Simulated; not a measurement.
**Molecular dynamics, with input and output: GaH₃ClOF (part 1 of 3)**

System: GaH₃ClOF.
Method: RHF/def2-SVP.

It belongs to a series of runs on one base structure; here: dynamics from the highest image of the converged band.

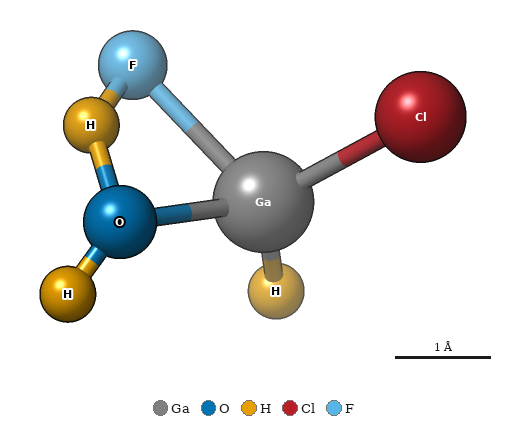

Fig. 1: The starting structure (ball-and-stick view, seen at a tilt). Sticks mark near contacts. Bond lengths as drawn: Cl–Ga 2.15 Å, F–Ga 2.02 Å, F–H 1.08 Å, Ga–H 1.55 Å, Ga–O 1.90 Å and H–O 0.94 to 1.27 Å.

**Summary**

- outcome: finished
- mean temperature over the second half: 845 K
- trajectory: 200 steps, 100 fs
- ensemble: nve
- temperature in the input: 300.0 K
- time step: 0.5 fs
- potential energy (last step): −69616.5978 eV
- mean-field energy (last step): −69616.5978 eV
- largest force (length of the vector) (last step): 3.162 eV/Å
- hardware: 1 thread of Arm Neoverse V2, 24 GiB of memory available, shared host
- wall time: 5.7 min
- peak memory: 0.19 GiB

**Remarks**

So short a trajectory is not equilibrated.

**The input**
```yaml
crystal:
  periodic: [false, false, false]
  atoms:
    - { symbol: Ga, position_ang: [-0.005139, 0.178893, -0.038697] }
    - { symbol: O, position_ang: [0.030456, 0.033533, 1.851322] }
    - { symbol: H, position_ang: [-0.62246, -0.338938, 2.423039] }
    - { symbol: Cl, position_ang: [1.850475, -0.455885, -0.921274] }
    - { symbol: H, position_ang: [-1.378831, 0.132126, -0.751895] }
    - { symbol: F, position_ang: [0.310318, 1.968841, 0.835982] }
    - { symbol: H, position_ang: [0.195482, 1.277129, 1.656823] }
basis:
  gaussian: { orbitals: def2-SVP }
hamiltonian:
  xc: hf
md:
  timestep: 0.5
  n_steps: 200
  ensemble: nve
  temperature: 300.0
  initial_velocities: maxwell_boltzmann
  seed: 10043
```

Command:
```bash
dft run input.yaml --threads 1 --pin off --max-ram 2048MiB --backend cpu --events-out ev --progress --plain --runs-dir out
```

**What the program printed**
```
Engine: dft, aarch64-unknown-linux-gnu
Functional definition: HF
  exchange = exact_x
  correlation = 0
948 factors; integrals over basis functions are off by at most 5.0e-4 eV
mean field evaluation 1: about -69613.6657 eV, gradient 3.7e1 eV
mean field evaluation 2: about -69613.6679 eV, gradient 3.7e1 eV
mean field evaluation 4: about -69616.3391 eV, gradient 2.4e0 eV
mean field evaluation 8: about -69616.3566 eV, gradient 1.3e-4 eV
mean field -69616.35658796 eV, -2558.3539169462 hartree, gradient 2.2e-5 eV, S^2 0.000000; 0 other end points of the search recorded, 0 dependent functions left out
the calculation of the forces begins
reference -69616.35658796 eV, -2558.3539169462 hartree; 34, 34 occupied and 59, 59 virtual orbitals, 948 factors
md step     0: t =     0.00 fs  T =   300.0 K  F+E_penalty+E_count = -69616.35658796 eV  E_kin = 0.193890 eV  conserved = -69616.16269796 eV  (28 SCF iters)
these checks for a lower state are left out or cut short: starts, cluster_reference, orbital_swaps, neighbouring_geometries, increment
948 factors; integrals over basis functions are off by at most 5.0e-4 eV
mean field evaluation 16: about -69616.3532 eV, gradient 6.4e-5 eV
mean field -69616.35324840 eV, -2558.3537942197 hartree, gradient 6.4e-5 eV, S^2 0.000000; 0 other end points of the search recorded, 0 dependent functions left out
the calculation of the forces begins
reference -69616.35324840 eV, -2558.3537942197 hartree; 34, 34 occupied and 59, 59 virtual orbitals, 948 factors
md step     1: t =     0.50 fs  T =   295.0 K  F+E_penalty+E_count = -69616.35324840 eV  E_kin = 0.190660 eV  conserved = -69616.16258889 eV  (24 SCF iters)
[... from here on the SCF iterations and repeated set-up lines of each step are left out, up to the last step ...]
md step     2: t =     1.00 fs  T =   282.3 K  F+E_penalty+E_count = -69616.34479342 eV  E_kin = 0.182423 eV  conserved = -69616.16237023 eV  (24 SCF iters)
md step     3: t =     1.50 fs  T =   266.8 K  F+E_penalty+E_count = -69616.33456413 eV  E_kin = 0.172404 eV  conserved = -69616.16215966 eV  (23 SCF iters)
md step     4: t =     2.00 fs  T =   253.4 K  F+E_penalty+E_count = -69616.32583201 eV  E_kin = 0.163783 eV  conserved = -69616.16204879 eV  (24 SCF iters)
md step     5: t =     2.50 fs  T =   244.9 K  F+E_penalty+E_count = -69616.32033650 eV  E_kin = 0.158262 eV  conserved = -69616.16207482 eV  (24 SCF iters)
md step     6: t =     3.00 fs  T =   240.5 K  F+E_penalty+E_count = -69616.31768024 eV  E_kin = 0.155467 eV  conserved = -69616.16221363 eV  (24 SCF iters)
md step     7: t =     3.50 fs  T =   237.3 K  F+E_penalty+E_count = -69616.31572032 eV  E_kin = 0.153336 eV  conserved = -69616.16238468 eV  (24 SCF iters)
md step     8: t =     4.00 fs  T =   231.1 K  F+E_penalty+E_count = -69616.31185758 eV  E_kin = 0.149383 eV  conserved = -69616.16247484 eV  (23 SCF iters)
md step     9: t =     4.50 fs  T =   220.3 K  F+E_penalty+E_count = -69616.30480304 eV  E_kin = 0.142411 eV  conserved = -69616.16239205 eV  (23 SCF iters)
md step    10: t =     5.00 fs  T =   207.0 K  F+E_penalty+E_count = -69616.29594516 eV  E_kin = 0.133805 eV  conserved = -69616.16213971 eV  (24 SCF iters)
md step    11: t =     5.50 fs  T =   197.1 K  F+E_penalty+E_count = -69616.28921644 eV  E_kin = 0.127366 eV  conserved = -69616.16185083 eV  (35 SCF iters)
md step    12: t =     6.00 fs  T =   197.0 K  F+E_penalty+E_count = -69616.28904472 eV  E_kin = 0.127335 eV  conserved = -69616.16170980 eV  (34 SCF iters)
md step    13: t =     6.50 fs  T =   210.1 K  F+E_penalty+E_count = -69616.29759363 eV  E_kin = 0.135791 eV  conserved = -69616.16180219 eV  (34 SCF iters)
md step    14: t =     7.00 fs  T =   234.4 K  F+E_penalty+E_count = -69616.31351345 eV  E_kin = 0.151478 eV  conserved = -69616.16203544 eV  (34 SCF iters)
md step    15: t =     7.50 fs  T =   264.7 K  F+E_penalty+E_count = -69616.33331575 eV  E_kin = 0.171088 eV  conserved = -69616.16222737 eV  (34 SCF iters)
md step    16: t =     8.00 fs  T =   296.8 K  F+E_penalty+E_count = -69616.35410875 eV  E_kin = 0.191848 eV  conserved = -69616.16226074 eV  (33 SCF iters)
md step    17: t =     8.50 fs  T =   330.0 K  F+E_penalty+E_count = -69616.37543685 eV  E_kin = 0.213281 eV  conserved = -69616.16215550 eV  (34 SCF iters)
md step    18: t =     9.00 fs  T =   366.8 K  F+E_penalty+E_count = -69616.39908405 eV  E_kin = 0.237050 eV  conserved = -69616.16203402 eV  (34 SCF iters)
md step    19: t =     9.50 fs  T =   410.4 K  F+E_penalty+E_count = -69616.42728564 eV  E_kin = 0.265240 eV  conserved = -69616.16204582 eV  (34 SCF iters)
md step    20: t =    10.00 fs  T =   461.4 K  F+E_penalty+E_count = -69616.46047613 eV  E_kin = 0.298172 eV  conserved = -69616.16230400 eV  (33 SCF iters)
md step    21: t =    10.50 fs  T =   514.9 K  F+E_penalty+E_count = -69616.49561194 eV  E_kin = 0.332783 eV  conserved = -69616.16282858 eV  (34 SCF iters)
md step    22: t =    11.00 fs  T =   560.9 K  F+E_penalty+E_count = -69616.52597248 eV  E_kin = 0.362488 eV  conserved = -69616.16348437 eV  (34 SCF iters)
md step    23: t =    11.50 fs  T =   587.0 K  F+E_penalty+E_count = -69616.54331884 eV  E_kin = 0.379370 eV  conserved = -69616.16394873 eV  (34 SCF iters)
md step    24: t =    12.00 fs  T =   586.2 K  F+E_penalty+E_count = -69616.54267900 eV  E_kin = 0.378852 eV  conserved = -69616.16382710 eV  (34 SCF iters)
md step    25: t =    12.50 fs  T =   564.4 K  F+E_penalty+E_count = -69616.52779089 eV  E_kin = 0.364787 eV  conserved = -69616.16300394 eV  (35 SCF iters)
md step    26: t =    13.00 fs  T =   541.8 K  F+E_penalty+E_count = -69616.51215038 eV  E_kin = 0.350177 eV  conserved = -69616.16197377 eV  (35 SCF iters)
md step    27: t =    13.50 fs  T =   541.4 K  F+E_penalty+E_count = -69616.51145761 eV  E_kin = 0.349876 eV  conserved = -69616.16158163 eV  (35 SCF iters)
md step    28: t =    14.00 fs  T =   571.6 K  F+E_penalty+E_count = -69616.53159083 eV  E_kin = 0.369405 eV  conserved = -69616.16218599 eV  (35 SCF iters)
md step    29: t =    14.50 fs  T =   619.4 K  F+E_penalty+E_count = -69616.56360558 eV  E_kin = 0.400332 eV  conserved = -69616.16327406 eV  (35 SCF iters)
md step    30: t =    15.00 fs  T =   660.7 K  F+E_penalty+E_count = -69616.59101632 eV  E_kin = 0.426984 eV  conserved = -69616.16403234 eV  (35 SCF iters)
md step    31: t =    15.50 fs  T =   677.3 K  F+E_penalty+E_count = -69616.60175061 eV  E_kin = 0.437707 eV  conserved = -69616.16404346 eV  (35 SCF iters)
md step    32: t =    16.00 fs  T =   667.5 K  F+E_penalty+E_count = -69616.59483457 eV  E_kin = 0.431426 eV  conserved = -69616.16340826 eV  (35 SCF iters)
md step    33: t =    16.50 fs  T =   645.1 K  F+E_penalty+E_count = -69616.57941596 eV  E_kin = 0.416932 eV  conserved = -69616.16248373 eV  (35 SCF iters)
md step    34: t =    17.00 fs  T =   631.2 K  F+E_penalty+E_count = -69616.56954991 eV  E_kin = 0.407921 eV  conserved = -69616.16162877 eV  (35 SCF iters)
md step    35: t =    17.50 fs  T =   645.9 K  F+E_penalty+E_count = -69616.57855011 eV  E_kin = 0.417450 eV  conserved = -69616.16110014 eV  (35 SCF iters)
md step    36: t =    18.00 fs  T =   702.0 K  F+E_penalty+E_count = -69616.61474850 eV  E_kin = 0.453703 eV  conserved = -69616.16104514 eV  (35 SCF iters)
md step    37: t =    18.50 fs  T =   800.7 K  F+E_penalty+E_count = -69616.67899240 eV  E_kin = 0.517472 eV  conserved = -69616.16152071 eV  (35 SCF iters)
md step    38: t =    19.00 fs  T =   930.3 K  F+E_penalty+E_count = -69616.76373554 eV  E_kin = 0.601250 eV  conserved = -69616.16248567 eV  (35 SCF iters)
md step    39: t =    19.50 fs  T =  1067.8 K  F+E_penalty+E_count = -69616.85388081 eV  E_kin = 0.690131 eV  conserved = -69616.16375021 eV  (35 SCF iters)
md step    40: t =    20.00 fs  T =  1184.0 K  F+E_penalty+E_count = -69616.93009428 eV  E_kin = 0.765188 eV  conserved = -69616.16490601 eV  (35 SCF iters)
md step    41: t =    20.50 fs  T =  1253.4 K  F+E_penalty+E_count = -69616.97542628 eV  E_kin = 0.810081 eV  conserved = -69616.16534564 eV  (35 SCF iters)
md step    42: t =    21.00 fs  T =  1268.6 K  F+E_penalty+E_count = -69616.98448161 eV  E_kin = 0.819907 eV  conserved = -69616.16457431 eV  (34 SCF iters)
md step    43: t =    21.50 fs  T =  1249.0 K  F+E_penalty+E_count = -69616.97007905 eV  E_kin = 0.807237 eV  conserved = -69616.16284216 eV  (35 SCF iters)
md step    44: t =    22.00 fs  T =  1233.3 K  F+E_penalty+E_count = -69616.95850552 eV  E_kin = 0.797090 eV  conserved = -69616.16141587 eV  (35 SCF iters)
md step    45: t =    22.50 fs  T =  1252.0 K  F+E_penalty+E_count = -69616.97075046 eV  E_kin = 0.809200 eV  conserved = -69616.16155080 eV  (35 SCF iters)
md step    46: t =    23.00 fs  T =  1302.5 K  F+E_penalty+E_count = -69617.00480894 eV  E_kin = 0.841776 eV  conserved = -69616.16303310 eV  (35 SCF iters)
md step    47: t =    23.50 fs  T =  1352.6 K  F+E_penalty+E_count = -69617.03867011 eV  E_kin = 0.874211 eV  conserved = -69616.16445946 eV  (34 SCF iters)
md step    48: t =    24.00 fs  T =  1370.1 K  F+E_penalty+E_count = -69617.05028510 eV  E_kin = 0.885471 eV  conserved = -69616.16481365 eV  (35 SCF iters)
md step    49: t =    24.50 fs  T =  1344.4 K  F+E_penalty+E_count = -69617.03303323 eV  E_kin = 0.868909 eV  conserved = -69616.16412423 eV  (35 SCF iters)
md step    50: t =    25.00 fs  T =  1289.5 K  F+E_penalty+E_count = -69616.99637283 eV  E_kin = 0.833408 eV  conserved = -69616.16296453 eV  (35 SCF iters)
md step    51: t =    25.50 fs  T =  1231.4 K  F+E_penalty+E_count = -69616.95771289 eV  E_kin = 0.795837 eV  conserved = -69616.16187633 eV  (35 SCF iters)
md step    52: t =    26.00 fs  T =  1195.7 K  F+E_penalty+E_count = -69616.93395670 eV  E_kin = 0.772777 eV  conserved = -69616.16117991 eV  (35 SCF iters)
md step    53: t =    26.50 fs  T =  1199.3 K  F+E_penalty+E_count = -69616.93612069 eV  E_kin = 0.775104 eV  conserved = -69616.16101685 eV  (35 SCF iters)
md step    54: t =    27.00 fs  T =  1246.1 K  F+E_penalty+E_count = -69616.96680554 eV  E_kin = 0.805383 eV  conserved = -69616.16142298 eV  (35 SCF iters)
md step    55: t =    27.50 fs  T =  1326.3 K  F+E_penalty+E_count = -69617.01956255 eV  E_kin = 0.857212 eV  conserved = -69616.16235040 eV  (35 SCF iters)
md step    56: t =    28.00 fs  T =  1417.7 K  F+E_penalty+E_count = -69617.07989116 eV  E_kin = 0.916283 eV  conserved = -69616.16360837 eV  (35 SCF iters)
md step    57: t =    28.50 fs  T =  1491.5 K  F+E_penalty+E_count = -69617.12868681 eV  E_kin = 0.963931 eV  conserved = -69616.16475569 eV  (35 SCF iters)
md step    58: t =    29.00 fs  T =  1523.1 K  F+E_penalty+E_count = -69617.14948931 eV  E_kin = 0.984398 eV  conserved = -69616.16509118 eV  (35 SCF iters)
md step    59: t =    29.50 fs  T =  1508.5 K  F+E_penalty+E_count = -69617.13901963 eV  E_kin = 0.974958 eV  conserved = -69616.16406164 eV  (35 SCF iters)
md step    60: t =    30.00 fs  T =  1473.2 K  F+E_penalty+E_count = -69617.11429025 eV  E_kin = 0.952139 eV  conserved = -69616.16215139 eV  (36 SCF iters)
md step    61: t =    30.50 fs  T =  1459.0 K  F+E_penalty+E_count = -69617.10405949 eV  E_kin = 0.942956 eV  conserved = -69616.16110373 eV  (34 SCF iters)
md step    62: t =    31.00 fs  T =  1487.5 K  F+E_penalty+E_count = -69617.12354218 eV  E_kin = 0.961368 eV  conserved = -69616.16217393 eV  (34 SCF iters)
md step    63: t =    31.50 fs  T =  1536.1 K  F+E_penalty+E_count = -69617.15716480 eV  E_kin = 0.992760 eV  conserved = -69616.16440446 eV  (34 SCF iters)
md step    64: t =    32.00 fs  T =  1556.7 K  F+E_penalty+E_count = -69617.17193989 eV  E_kin = 1.006110 eV  conserved = -69616.16583019 eV  (33 SCF iters)
md step    65: t =    32.50 fs  T =  1516.2 K  F+E_penalty+E_count = -69617.14556842 eV  E_kin = 0.979945 eV  conserved = -69616.16562354 eV  (22 SCF iters)
md step    66: t =    33.00 fs  T =  1416.4 K  F+E_penalty+E_count = -69617.07973061 eV  E_kin = 0.915437 eV  conserved = -69616.16429356 eV  (23 SCF iters)
md step    67: t =    33.50 fs  T =  1286.0 K  F+E_penalty+E_count = -69616.99382278 eV  E_kin = 0.831112 eV  conserved = -69616.16271088 eV  (23 SCF iters)
md step    68: t =    34.00 fs  T =  1161.4 K  F+E_penalty+E_count = -69616.91207454 eV  E_kin = 0.750588 eV  conserved = -69616.16148645 eV  (23 SCF iters)
md step    69: t =    34.50 fs  T =  1072.0 K  F+E_penalty+E_count = -69616.85372045 eV  E_kin = 0.692821 eV  conserved = -69616.16089988 eV  (24 SCF iters)
md step    70: t =    35.00 fs  T =  1032.2 K  F+E_penalty+E_count = -69616.82811240 eV  E_kin = 0.667092 eV  conserved = -69616.16102048 eV  (24 SCF iters)
md step    71: t =    35.50 fs  T =  1039.1 K  F+E_penalty+E_count = -69616.83336638 eV  E_kin = 0.671574 eV  conserved = -69616.16179227 eV  (24 SCF iters)
md step    72: t =    36.00 fs  T =  1074.3 K  F+E_penalty+E_count = -69616.85735520 eV  E_kin = 0.694330 eV  conserved = -69616.16302561 eV  (24 SCF iters)
md step    73: t =    36.50 fs  T =  1109.1 K  F+E_penalty+E_count = -69616.88114950 eV  E_kin = 0.716841 eV  conserved = -69616.16430843 eV  (24 SCF iters)
md step    74: t =    37.00 fs  T =  1115.7 K  F+E_penalty+E_count = -69616.88601985 eV  E_kin = 0.721073 eV  conserved = -69616.16494728 eV  (23 SCF iters)
md step    75: t =    37.50 fs  T =  1083.2 K  F+E_penalty+E_count = -69616.86428557 eV  E_kin = 0.700065 eV  conserved = -69616.16422013 eV  (22 SCF iters)
md step    76: t =    38.00 fs  T =  1032.2 K  F+E_penalty+E_count = -69616.82932228 eV  E_kin = 0.667114 eV  conserved = -69616.16220838 eV  (23 SCF iters)
md step    77: t =    38.50 fs  T =  1008.8 K  F+E_penalty+E_count = -69616.81248455 eV  E_kin = 0.651976 eV  conserved = -69616.16050809 eV  (23 SCF iters)
md step    78: t =    39.00 fs  T =  1048.7 K  F+E_penalty+E_count = -69616.83882083 eV  E_kin = 0.677798 eV  conserved = -69616.16102236 eV  (23 SCF iters)
md step    79: t =    39.50 fs  T =  1140.1 K  F+E_penalty+E_count = -69616.90036279 eV  E_kin = 0.736869 eV  conserved = -69616.16349385 eV  (23 SCF iters)
md step    80: t =    40.00 fs  T =  1229.0 K  F+E_penalty+E_count = -69616.96003716 eV  E_kin = 0.794332 eV  conserved = -69616.16570521 eV  (22 SCF iters)
md step    81: t =    40.50 fs  T =  1264.2 K  F+E_penalty+E_count = -69616.98321341 eV  E_kin = 0.817072 eV  conserved = -69616.16614118 eV  (23 SCF iters)
md step    82: t =    41.00 fs  T =  1231.4 K  F+E_penalty+E_count = -69616.96089455 eV  E_kin = 0.795862 eV  conserved = -69616.16503243 eV  (22 SCF iters)
md step    83: t =    41.50 fs  T =  1152.3 K  F+E_penalty+E_count = -69616.90810924 eV  E_kin = 0.744740 eV  conserved = -69616.16336898 eV  (24 SCF iters)
md step    84: t =    42.00 fs  T =  1064.2 K  F+E_penalty+E_count = -69616.84970854 eV  E_kin = 0.687764 eV  conserved = -69616.16194410 eV  (23 SCF iters)
md step    85: t =    42.50 fs  T =  1000.5 K  F+E_penalty+E_count = -69616.80779324 eV  E_kin = 0.646652 eV  conserved = -69616.16114125 eV  (24 SCF iters)
md step    86: t =    43.00 fs  T =   980.9 K  F+E_penalty+E_count = -69616.79503316 eV  E_kin = 0.633959 eV  conserved = -69616.16107366 eV  (24 SCF iters)
md step    87: t =    43.50 fs  T =  1006.8 K  F+E_penalty+E_count = -69616.81241587 eV  E_kin = 0.650691 eV  conserved = -69616.16172438 eV  (24 SCF iters)
```
